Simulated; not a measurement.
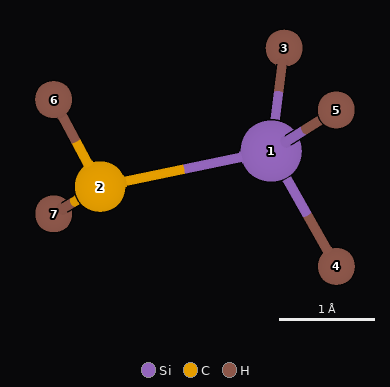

The input geometry (ball-and-stick view, seen at a tilt; atoms are numbered from 1 in the order of the input).

# CH$_{5}$Si: geometry relaxation

- system: CH$_{5}$Si, multiplicity 2
- method: r2SCAN/def2-SVP, UKS

Figures and captions count atoms from 1; the log counts them from 0 in places.

### Input file
```yaml
crystal:
  periodic: [false, false, false]
  atoms:
    - {symbol: Si, position_ang: [-1.158980, 1.034720, -0.344660]}
    - {symbol: C, position_ang: [-0.286340, -0.621440, -0.365590]}
    - {symbol: H, position_ang: [-2.435800, 0.976800, -1.106490]}
    - {symbol: H, position_ang: [-0.293510, 2.078920, -0.955560]}
    - {symbol: H, position_ang: [-1.463790, 1.436810, 1.054620]}
    - {symbol: H, position_ang: [-0.954100, -1.377620, 0.060730]}
    - {symbol: H, position_ang: [-0.099440, -0.908830, -1.405770]}
basis:
  gaussian:
    orbitals: def2-SVP
magnetization:
  spin_polarized: true
  initial_magnetization: 1
hamiltonian:
  xc: {name: r2SCAN}
relax: {}
```

Hardware: 1 thread of AMD EPYC (Zen 4), 64 GiB of memory available, shared host.

Launched with:
```bash
dft run input.yaml --threads 1 --pin off --max-ram 3480MiB --events-out events.jsonl --progress --plain --runs-dir runs
```

### Log
```
The last accepted step is kept in runs//last_step.txt (removed where the run ends without a failure and the disk answers)
Functional definition: r2SCAN
  name "r2SCAN"
  parameter k0 = 0.174
  parameter k1 = 0.065
  parameter a1 = 4.9479
  exchange = r2scan_x(k0 = k0, k1 = k1, a1 = a1)
  correlation = r2scan_c
644 factors; their error is unknown
mean field evaluation 1: about -8986.1055 eV, gradient 2.3e1 eV
mean field evaluation 2: about -8984.0803 eV, gradient 2.9e1 eV
mean field evaluation 4: about -8989.1610 eV, gradient 6.7e-1 eV
mean field evaluation 8: about -8989.1214 eV, gradient 1.1e-1 eV
mean field evaluation 16: about -8989.1214 eV, gradient 2.4e-5 eV
mean field -8989.12144403 eV, -330.3441200226 hartree, gradient 2.4e-5 eV, S^2 0.755233; 0 other end points of the search recorded, 0 dependent functions left out
the calculation of the forces begins
reference -8989.12145355 eV, -330.3441203727 hartree; 13, 12 occupied and 44, 45 virtual orbitals, 644 factors
relax step   1: F+E_penalty+E_count = -8989.12144403 eV  Δ(F+E_penalty+E_count) = +0.000e0 eV  max|allowed force component| = 1.805e0 eV/Å  Δτ_max = 0.0000 Å  (28 SCF iters, accepted)
these checks for a lower state are left out or cut short: starts, cluster_reference, orbital_swaps, neighbouring_geometries, increment
644 factors; their error is unknown
mean field -8989.37965766 eV, -330.3536091985 hartree, gradient 1.9e-5 eV, S^2 0.756514; 0 other end points of the search recorded, 0 dependent functions left out
the calculation of the forces begins
reference -8989.37966748 eV, -330.3536095595 hartree; 13, 12 occupied and 44, 45 virtual orbitals, 644 factors
relax step   2: F+E_penalty+E_count = -8989.37965766 eV  Δ(F+E_penalty+E_count) = -2.582e-1 eV  max|allowed force component| = 1.183e0 eV/Å  Δτ_max = 0.1798 Å  (37 SCF iters, accepted)
these checks for a lower state are left out or cut short: starts, cluster_reference, orbital_swaps, neighbouring_geometries, increment
644 factors; their error is unknown
mean field -8989.44918849 eV, -330.3561644093 hartree, gradient 2.9e-5 eV, S^2 0.756198; 0 other end points of the search recorded, 0 dependent functions left out
the calculation of the forces begins
reference -8989.44919815 eV, -330.3561647645 hartree; 13, 12 occupied and 44, 45 virtual orbitals, 644 factors
relax step   3: F+E_penalty+E_count = -8989.44918849 eV  Δ(F+E_penalty+E_count) = -6.953e-2 eV  max|allowed force component| = 1.118e0 eV/Å  Δτ_max = 0.1575 Å  (30 SCF iters, accepted)
these checks for a lower state are left out or cut short: starts, cluster_reference, orbital_swaps, neighbouring_geometries, increment
644 factors; their error is unknown
mean field evaluation 32: about -8989.5466 eV, gradient 1.9e0 eV
mean field -8989.52355700 eV, -330.3588974018 hartree, gradient 2.1e-5 eV, S^2 0.756147; 0 other end points of the search recorded, 0 dependent functions left out
the calculation of the forces begins
reference -8989.52356669 eV, -330.3588977579 hartree; 13, 12 occupied and 44, 45 virtual orbitals, 644 factors
relax step   4: F+E_penalty+E_count = -8989.52355700 eV  Δ(F+E_penalty+E_count) = -7.437e-2 eV  max|allowed force component| = 2.857e-1 eV/Å  Δτ_max = 0.0722 Å  (31 SCF iters, accepted)
these checks for a lower state are left out or cut short: starts, cluster_reference, orbital_swaps, neighbouring_geometries, increment
644 factors; their error is unknown
mean field -8989.52490382 eV, -330.3589468966 hartree, gradient 2.7e-5 eV, S^2 0.756164; 0 other end points of the search recorded, 0 dependent functions left out
the calculation of the forces begins
reference -8989.52491352 eV, -330.3589472532 hartree; 13, 12 occupied and 44, 45 virtual orbitals, 644 factors
relax step   5: F+E_penalty+E_count = -8989.52490382 eV  Δ(F+E_penalty+E_count) = -1.347e-3 eV  max|allowed force component| = 7.960e-2 eV/Å  Δτ_max = 0.0238 Å  (31 SCF iters, accepted)
these checks for a lower state are left out or cut short: starts, cluster_reference, orbital_swaps, neighbouring_geometries, increment
644 factors; their error is unknown
mean field -8989.52598435 eV, -330.3589866054 hartree, gradient 2.1e-5 eV, S^2 0.756159; 0 other end points of the search recorded, 0 dependent functions left out
the calculation of the forces begins
reference -8989.52599405 eV, -330.3589869620 hartree; 13, 12 occupied and 44, 45 virtual orbitals, 644 factors
relax step   6: F+E_penalty+E_count = -8989.52598435 eV  Δ(F+E_penalty+E_count) = -1.081e-3 eV  max|allowed force component| = 9.276e-3 eV/Å  Δτ_max = 0.0131 Å  (24 SCF iters, accepted)
644 factors; their error is unknown
mean field evaluation 64: about -8989.5260 eV, gradient 1.5e-3 eV
```

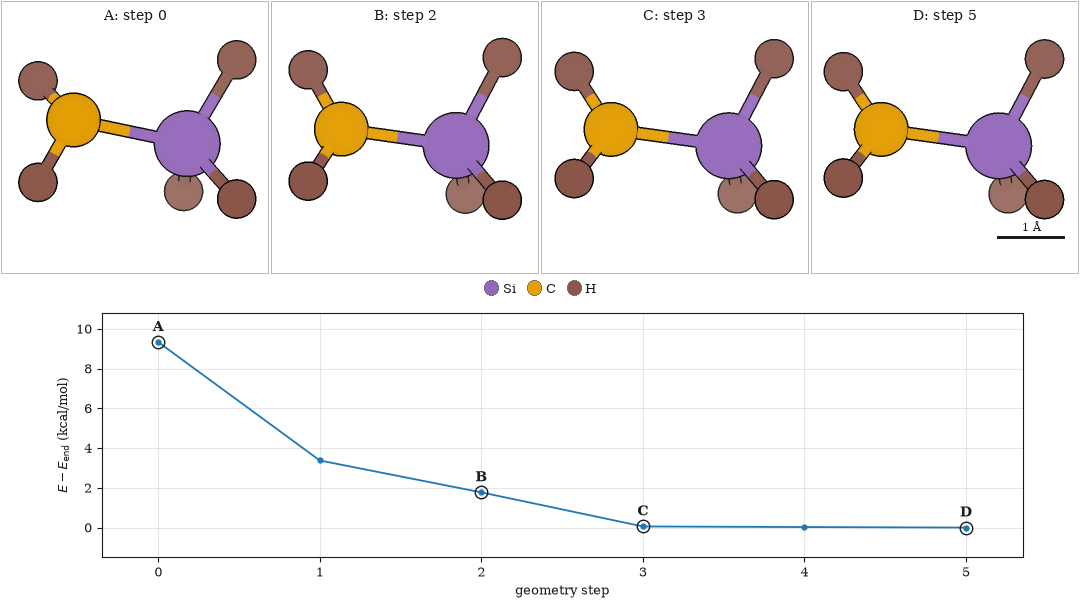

Frames of the relaxation (ball-and-stick view, seen at a tilt) above the curves, on which the letters mark them (the first geometry is step 0 here and step 1 in the log).

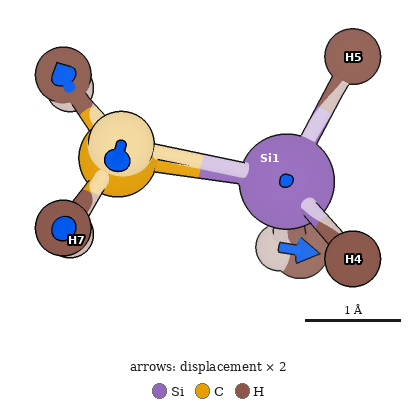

Start (faint) and end (solid) with the displacements as blue arrows, magnified 2 times (ball-and-stick view, seen at a tilt). The two geometries are laid on each other by the best rigid fit. The largest move after the best rigid fit is that of C2, 0.30 Å. By element the largest moves are C 0.30 Å, H 0.23 Å, Si 0.07 Å. Distances before and after: Si1–C2 1.872 → 1.851 Å, Si1–H3 1.488 → 1.500 Å, Si1–H4 1.487 → 1.494 Å. Among the angles that change: Si1–C2–H6 108.8° → 122.6°, H6–C2–H7 107.0° → 114.7°. After 5 geometry steps the energy has fallen by 9.33 kcal/mol. Largest force component: 1.8 eV/Å at the start, 0.0093 eV/Å at the end. (Atoms are counted from 1 in the order of the input.)

```
mean field -8989.52598435 eV, -330.3589866054 hartree, gradient 2.1e-5 eV, S^2 0.756159; 1 other end points of the search recorded, 0 dependent functions left out
the calculation of the forces begins
reference -8989.52599405 eV, -330.3589869620 hartree; 13, 12 occupied and 44, 45 virtual orbitals, 644 factors
Total energy: -8989.52599405 eV, -330.3589869620 hartree
Atom 0 at    -1.218982     1.056175    -0.372767 Å, force     0.002739     0.000392     0.001732 eV/Å
Atom 1 at    -0.536233    -0.657318    -0.522695 Å, force    -0.000722    -0.001972    -0.001080 eV/Å
Atom 2 at    -2.528216     1.190234    -1.092175 Å, force    -0.008411    -0.002436    -0.005679 eV/Å
Atom 3 at    -0.276720     2.050411    -0.969449 Å, force     0.006565     0.005567    -0.003871 eV/Å
Atom 4 at    -1.458839     1.401741     1.060919 Å, force    -0.001089     0.001372     0.009276 eV/Å
Atom 5 at    -0.784144    -1.456538     0.185099 Å, force     0.000443    -0.001476    -0.000157 eV/Å
Atom 6 at     0.111174    -0.965344    -1.351651 Å, force     0.000474    -0.001448    -0.000219 eV/Å
Dipole moment:     0.045597    -0.132944    -0.015929 e Å
```

### Trajectory as extended XYZ (Å, eV, eV/Å), 6 frames, from step=1 to step=6
```
7
Properties=species:S:1:pos:R:3:forces:R:3 step=1 energy=-8989.12144
Si   -1.1590    1.0347   -0.3447    0.8290   0.1993   0.5465
C    -0.2863   -0.6214   -0.3656   -1.8048   0.4133  -0.9203
H    -2.4358    0.9768   -1.1065   -0.1441  -0.1581  -0.1344
H    -0.2935    2.0789   -0.9556   -0.0081   0.1479  -0.0934
H    -1.4638    1.4368    1.0546   -0.1181   0.0878   0.0954
H    -0.9541   -1.3776    0.0607    0.4318  -0.4501   0.5811
H    -0.0994   -0.9088   -1.4058    0.8143  -0.2400  -0.0749
7
Properties=species:S:1:pos:R:3:forces:R:3 step=2 energy=-8989.37966
Si   -1.1620    1.0981   -0.3262    0.1261  -0.5812  -0.1124
C    -0.4397   -0.6330   -0.4587   -0.3508  -1.1826  -0.5814
H    -2.4440    1.0314   -1.0938   -0.1334   0.1674  -0.0242
H    -0.3035    2.1462   -0.9540    0.0630  -0.0675   0.0169
H    -1.4853    1.4978    1.0758    0.0644  -0.0668   0.0145
H    -0.8815   -1.5089    0.1241    0.5680   1.1138  -0.4334
H     0.0240   -1.0122   -1.4298   -0.3373   0.6168   1.1201
7
Properties=species:S:1:pos:R:3:forces:R:3 step=3 energy=-8989.44919
Si   -1.2009    1.0190   -0.3741   -0.4731   1.1185   0.0819
C    -0.5310   -0.6559   -0.5192    0.0290  -0.0825  -0.0095
H    -2.5288    1.1535   -1.1042    0.2658  -0.0038   0.1535
H    -0.2505    2.0221   -0.9848   -0.1906  -0.1323   0.1239
H    -1.4500    1.3638    1.0755    0.0333  -0.0095  -0.2607
H    -0.8336   -1.3984    0.2257    0.3003  -0.3725  -0.2720
H     0.1028   -0.8846   -1.3816    0.0352  -0.5179   0.1829
7
Properties=species:S:1:pos:R:3:forces:R:3 step=4 energy=-8989.52356
Si   -1.2177    1.0571   -0.3717    0.0206  -0.0997  -0.0198
C    -0.5362   -0.6606   -0.5237   -0.0945   0.2857   0.0362
H    -2.5267    1.1799   -1.0946   -0.0028   0.0281   0.0074
H    -0.2717    2.0458   -0.9720   -0.0097   0.0209   0.0073
H    -1.4570    1.3953    1.0640   -0.0047   0.0237  -0.0014
H    -0.7921   -1.4464    0.1913    0.0311  -0.1373   0.0100
H     0.1094   -0.9518   -1.3559    0.0600  -0.1214  -0.0397
7
Properties=species:S:1:pos:R:3:forces:R:3 step=5 energy=-8989.52490
Si   -1.2193    1.0507   -0.3747   -0.0079   0.0796   0.0208
C    -0.5329   -0.6619   -0.5222   -0.0227   0.0035  -0.0120
H    -2.5294    1.2028   -1.0888   -0.0096  -0.0515  -0.0221
H    -0.2834    2.0533   -0.9664    0.0353  -0.0148  -0.0211
H    -1.4606    1.4074    1.0556    0.0055  -0.0312   0.0302
H    -0.7806   -1.4619    0.1848   -0.0021   0.0061   0.0052
H     0.1143   -0.9710   -1.3510    0.0015   0.0081  -0.0011
7
Properties=species:S:1:pos:R:3:forces:R:3 step=6 energy=-8989.52598
Si   -1.2190    1.0562   -0.3728    0.0027   0.0004   0.0017
C    -0.5362   -0.6573   -0.5227   -0.0007  -0.0020  -0.0011
H    -2.5282    1.1902   -1.0922   -0.0084  -0.0024  -0.0057
H    -0.2767    2.0504   -0.9694    0.0066   0.0056  -0.0039
H    -1.4588    1.4017    1.0609   -0.0011   0.0014   0.0093
H    -0.7841   -1.4565    0.1851    0.0004  -0.0015  -0.0002
H     0.1112   -0.9653   -1.3517    0.0005  -0.0014  -0.0002
```

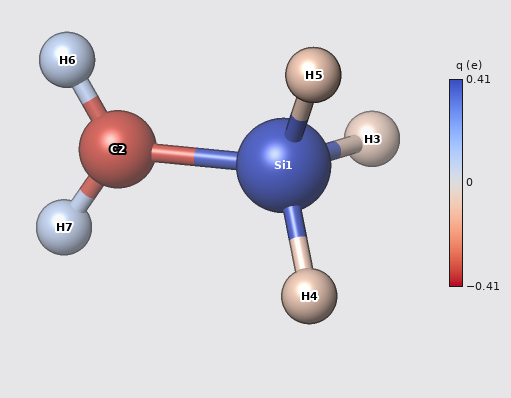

Mulliken charges, as the colour of each atom (ball-and-stick view, seen at a tilt; atoms are numbered from 1 in the order of the input). By element: Si +0.39, C −0.34 and H −0.08 to +0.09 e.

### Key numbers

```json
{"quantity": "outcome", "value": "converged"}
{"quantity": "total energy", "value": "−330.358987 hartree"}
{"quantity": "basis functions", "value": "57"}
{"quantity": "largest force", "value": "0.010 eV/Å"}
{"quantity": "⟨S²⟩", "value": "0.756"}
{"quantity": "SCF solution under orbital rotations", "value": "stable"}
{"quantity": "dipole moment", "value": "0.68 D"}
{"quantity": "wall time", "value": "13 s"}
{"quantity": "peak memory", "value": "0.17 GiB"}
```
